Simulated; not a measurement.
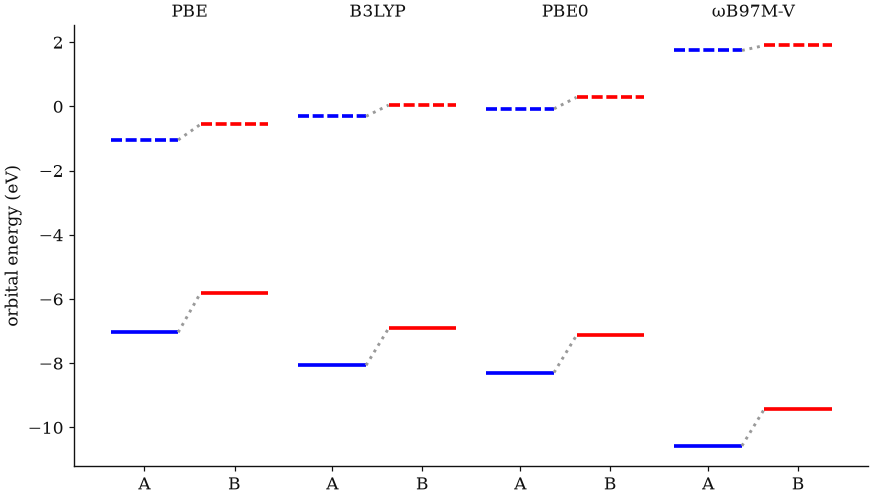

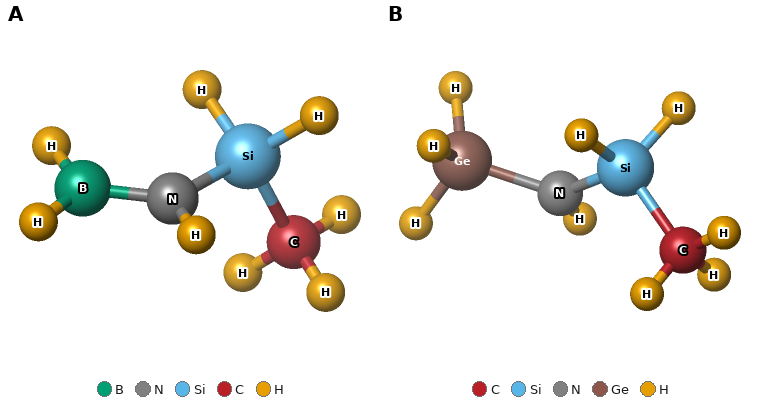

One change: A, CH₈BNSi (SMILES BN[SiH2]C), becomes B, CH₉GeNSi (SMILES C[SiH2][NH][GeH3]). BH₂ on N is replaced by GeH₃. HOMO (solid) and LUMO (dashed) computed in def2-TZVPP at PBE0-D4/def2-TZVP geometries, both minima by their frequencies, gas phase. Empty levels above zero depend strongly on the basis.

**What does the change do to HOMO and LUMO?**

PBE: the HOMO rises by 1.24 eV, the LUMO rises by 0.49 eV, and the separation goes from 5.99 to 5.25 eV. B3LYP: the HOMO rises by 1.16 eV, the LUMO rises by 0.35 eV, and the separation goes from 7.76 to 6.95 eV. PBE0: the HOMO rises by 1.16 eV, the LUMO rises by 0.36 eV, and the separation goes from 8.22 to 7.42 eV. ωB97M-V: the HOMO rises by 1.16 eV, the LUMO rises by 0.16 eV, and the separation goes from 12.32 to 11.32 eV.

**Do the functionals agree on the effect?**

They agree on the direction for both levels; the HOMO shift lies between 1.16 and 1.24 eV and the LUMO shift between 0.16 and 0.49 eV, while the separations themselves differ by up to 6.3 eV between functionals.

Known limits of this run: one conformer of each flexible molecule.
